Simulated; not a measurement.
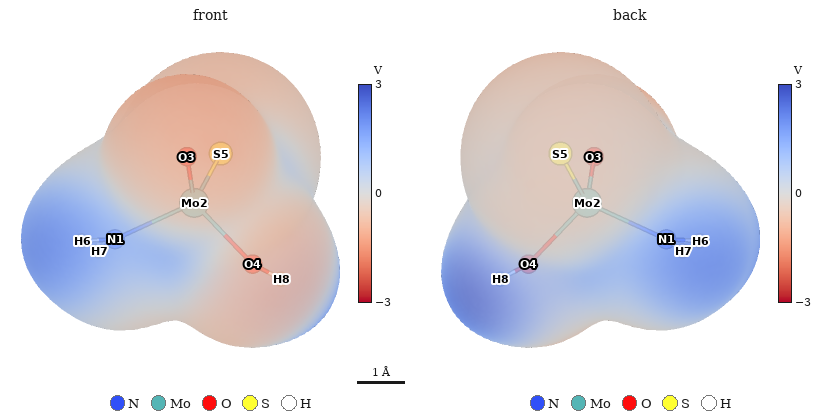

H₃MoNO₂S (SMILES [NH2][Mo](=[O])([OH])=[S]). The molecular electrostatic potential painted on the density surface at 0.001 e/bohr³, seen from the front and from behind; red is negative and blue positive.

Geometry: PBE0-D4/def2-TZVP; core potentials replace the inner electrons of Mo.

Computed with RKS PBE0-D4/def2-TZVPP.

The calculation's input:

```
crystal:
  periodic: [false, false, false]
  atoms:
    - {symbol: N, position_ang: [-0.666684, 0.660843, 1.062517]}
    - {symbol: Mo, position_ang: [0.508187, -0.299879, -0.105023]}
    - {symbol: O, position_ang: [1.297541, -1.450376, 0.813538]}
    - {symbol: O, position_ang: [-0.470655, -1.174395, -1.442042]}
    - {symbol: S, position_ang: [1.849028, 1.088058, -0.972266]}
    - {symbol: H, position_ang: [-0.958293, 0.291369, 1.955659]}
    - {symbol: H, position_ang: [-0.911160, 1.633814, 0.957330]}
    - {symbol: H, position_ang: [-0.555765, -0.806635, -2.325514]}
basis:
  gaussian: {orbitals: def2-TZVPP}
hamiltonian: {xc: pbe0, dispersion: d4}
output: {orbitals: {seedname: orbitals}}
```

Run with:

```sh
dft run in.yaml --threads 4 --pin off --events-out ev --progress --plain --max-ram 10444MiB
```

> Where is the surface potential most negative and most positive?

The most negative region (about −1.2 V) lies over O3, the most positive (about +2.3 V) over H8. O3 is a likely acceptor of a hydrogen bond.

Time and hardware: a run of the PBE0-D4/def2-TZVPP single point behind this (8 atoms in its input) took 1.9 s of wall time on 4 threads of Intel Xeon Platinum 8581C. The host was shared with other jobs. The program was a development build.
